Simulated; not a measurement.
```csv
atom,x (Å),y (Å),z (Å)
C,-0.0043,3.0448,0.5279
Na,-3.6954,1.0402,-1.6481
O,-2.2799,2.5860,-1.2963
Si,-1.5301,2.0601,-0.0036
Si,-2.5645,0.4968,1.3952
H,-0.3080,4.0473,0.8565
H,0.5345,2.5604,1.3492
H,0.6758,3.1702,-0.3228
H,-1.5347,-0.6095,1.2360
H,-3.5378,-0.0101,0.2814
```

Geometry: B3LYP/6-31G*.

These are results of an electronic-structure code, isolated molecule in a Gaussian basis; Kohn-Sham density functional theory, functional PBE0, not measurements.

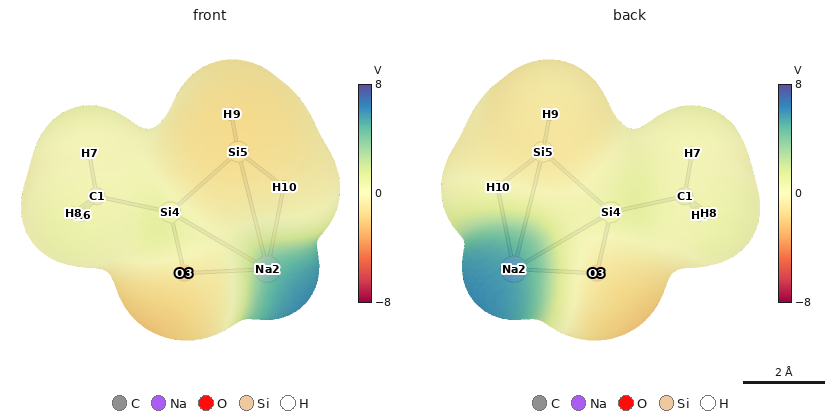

CH$_{5}$NaOSi$_{2}$. The electrostatic potential painted on the density surface at 0.002 e/bohr³, seen from the front and from behind; the colour scale runs from red (negative) to blue (positive).

### Which sites attract a positive test charge, and which a negative one?

A positive charge is drawn to the negative regions and a negative charge to the positive ones. The most negative region (about −2.0 V) lies over O3, the most positive (about +6.1 V) over Na2. O3 is a likely acceptor of a hydrogen bond.

The run behind this (10 atoms in its input) needed 11 s (wall time) on 2 threads of Arm Neoverse V2. Launch command: `dft run input.yaml --threads 2 --pin off --max-ram 4350MiB --events-out events.jsonl --progress --plain --runs-dir runs`. The host was shared, so the time is rough. The program was a development build.
